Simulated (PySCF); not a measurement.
**Excited-state calculation of CH5B**

System: CH5B.
Method: TDDFT PBE0/aug-cc-pVTZ, vertical, gas phase, core orbitals frozen in the response (PySCF 2.14.0).

The geometry comes from this level: PBE0-D3(BJ)/def2-TZVP.

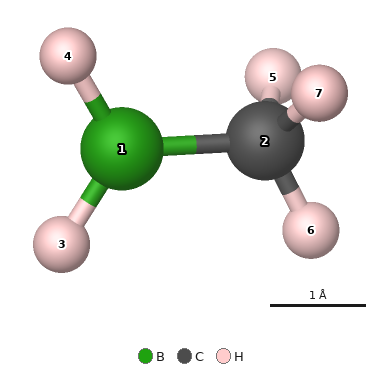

Figure 1. The input geometry (ball-and-stick view, seen at a tilt; atoms are numbered from 1 in the order of the input).

Input file:
```
{"job": {"kind": "uv", "xc": "PBE0", "basis": "aug-cc-pVTZ", "ip": false, "dynamic": true}, "charge": 0, "multiplicity": 1}
B      0.697314     0.091856    -0.543612
C     -0.529674    -0.126531     0.379257
H      1.436331    -0.799158    -0.851053
H      0.943269     1.192871    -0.950370
H     -0.327989     0.414048     1.316535
H     -0.759707    -1.162058     0.630306
H     -1.424488     0.360823    -0.023483
```

The first line tells a small driver script what to run in PySCF; the rest is the geometry in Å.

Hardware: 1 CPU thread, shared host.

Command:
```bash
OMP_NUM_THREADS=1 python <driver script> task.json out
```

Log:
```
coarse grid: 5272 points
cycle   1  E = -65.8434659968  dE = -1.321e-01  |g| = 3.072e-01  |ddm| = 5.173e+00
cycle   2  E = -65.8414296879  dE =  2.036e-03  |g| = 3.243e-01  |ddm| = 1.174e+00
cycle   3  E = -65.8685262279  dE = -2.710e-02  |g| = 1.451e-02  |ddm| = 5.512e-01
cycle   4  E = -65.8685823205  dE = -5.609e-05  |g| = 5.566e-03  |ddm| = 4.448e-02
cycle   5  E = -65.8685925189  dE = -1.020e-05  |g| = 1.182e-03  |ddm| = 1.483e-02
cycle   6  E = -65.8685929099  dE = -3.910e-07  |g| = 8.939e-05  |ddm| = 2.648e-03
final grid: 49280 points
cycle   7  E = -65.8667734401  dE = -3.526e-05  |g| = 5.148e-03  |ddm| = 2.615e-01
cycle   8  E = -65.8667721849  dE =  1.255e-06  |g| = 5.606e-03  |ddm| = 1.951e-02
cycle   9  E = -65.8667800160  dE = -7.831e-06  |g| = 2.109e-04  |ddm| = 9.468e-03
cycle  10  E = -65.8667800264  dE = -1.036e-08  |g| = 8.055e-05  |ddm| = 6.638e-04
cycle  11  E = -65.8667800284  dE = -1.994e-09  |g| = 1.040e-05  |ddm| = 2.042e-04
cycle  12  E = -65.8667800284  dE = -2.987e-11  |g| = 1.223e-06  |ddm| = 1.918e-05
```

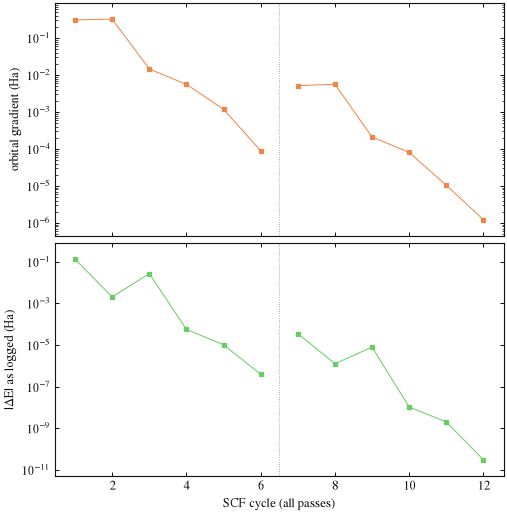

Figure 2. Convergence of the self-consistent field: orbital gradient and size of the energy change against the SCF cycle. The dotted line marks the change from a coarse to the final integration grid. The first 6 cycles use a coarse grid, the final grid takes over at cycle 7, and the field converges after 12 cycles in all.

```
converged SCF energy = -65.8667800284

Static polarisability (au): isotropic 29.862, principal 25.565 29.743 34.279

Singlet excitations
state   eV       nm        f      main configurations
  1   5.7657    215.0   0.00017   H->L 0.98
  2   6.2127    199.6   0.00128   H-1->L 0.98
  3   8.0173    154.6   0.00321   H->L+1 0.97
  4   8.5168    145.6   0.02212   H-1->L+1 0.96
  5   8.6362    143.6   0.05676   H->L+2 0.96
  6   8.7044    142.4   0.09537   H->L+3 0.71, H-2->L 0.26
  7   8.7711    141.4   0.00122   H-3->L 0.91
  8   8.8489    140.1   0.00249   H->L+4 0.89
  9   8.8620    139.9   0.03361   H-2->L 0.67, H->L+3 0.24
 10   9.1875    134.9   0.12833   H-1->L+2 0.91

Triplet excitations (Tamm-Dancoff, eV): 5.0156 5.5128 7.8777 7.9014
```

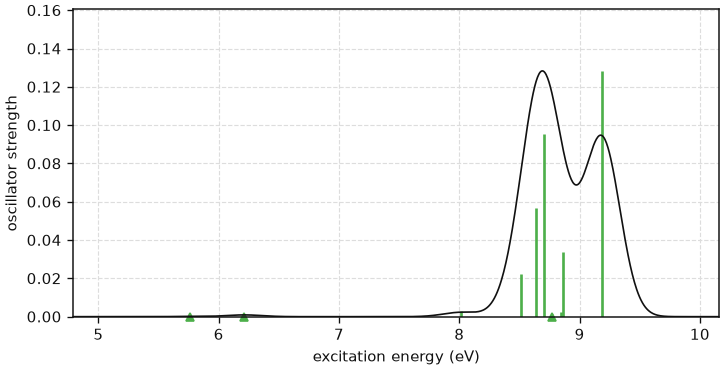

Figure 3. Computed excitations as sticks (degenerate states added up, dark ones marked on the axis), with a Gaussian envelope of 0.35 eV full width at half maximum, scaled to the tallest. Of the 10 states the lowest lies at 5.77 eV (f = 0.000); the strongest line is at 9.19 eV, or 135 nm (f = 0.128).

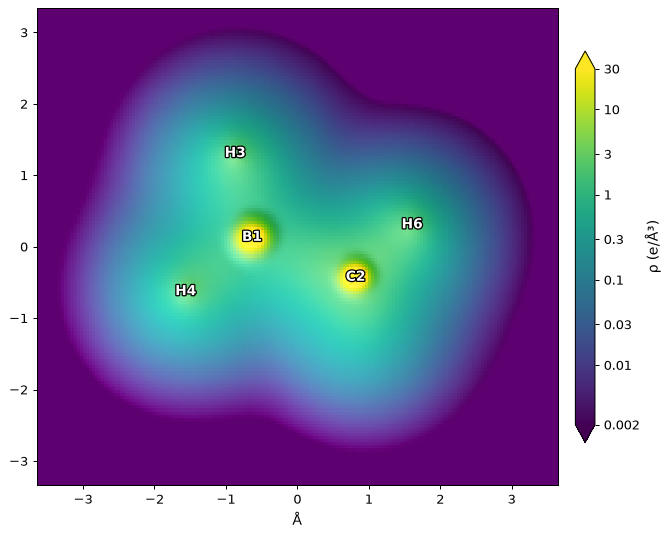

Figure 4. Total electron density on the plane of atoms C2, B1 and H3. The plane passes through B, C and H nuclei. C–B (1.55 Å): ρ is about 1.5 e/Å³ halfway. C–H (1.09 Å): ρ is about 2 e/Å³ halfway. B–H (1.20 Å): ρ is about 1.3 e/Å³ halfway.

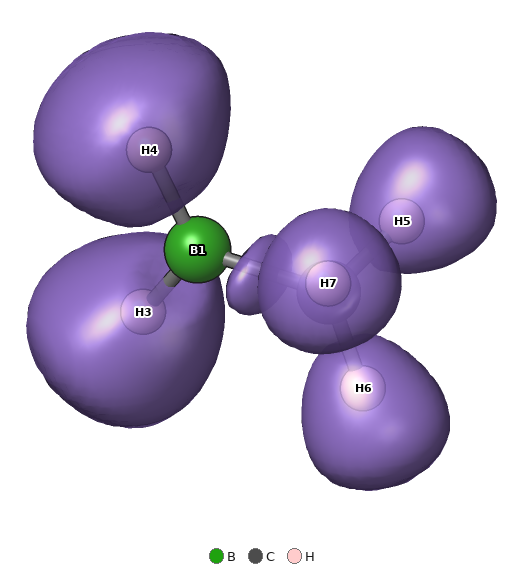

Figure 5. Isosurface of the electron localisation function at 0.9 (purple), seen at a tilt. Core shells and regions of very low density are left out. Values along some short contacts: C–B (1.55 Å): the ELF peaks at about 0.95 between the atoms (a shared electron pair). C–H (1.09 Å): the ELF climbs to about 1 towards the hydrogen, as it does in any bond to H; a covalent bond by its length.

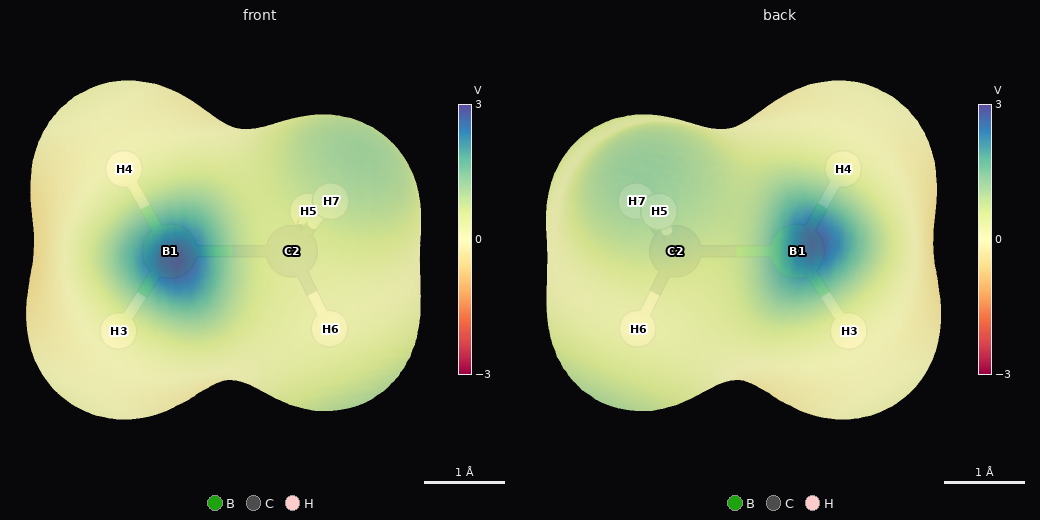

Figure 6. The molecular electrostatic potential painted on the density surface at 0.004 e/bohr³, seen face on and from behind; the colour scale runs from red (negative) to blue (positive). A positive charge is drawn to the negative regions and a negative charge to the positive ones. Its dipole moment is 0.70 D.

Summary:

| quantity | value |
| --- | --- |
| outcome | converged |
| total energy | −65.866780 hartree |
| HOMO | −8.98 eV |
| LUMO | −1.29 eV |
| dipole moment | 0.70 D |
| mean polarisability | 29.86 a.u. |
| lowest singlet excitation | 5.77 eV |
| wall time | 9.4 s |
| peak memory | 0.64 GiB |

Hardware used: one thread of Intel Xeon Platinum 8488C. The machine was shared with other jobs.
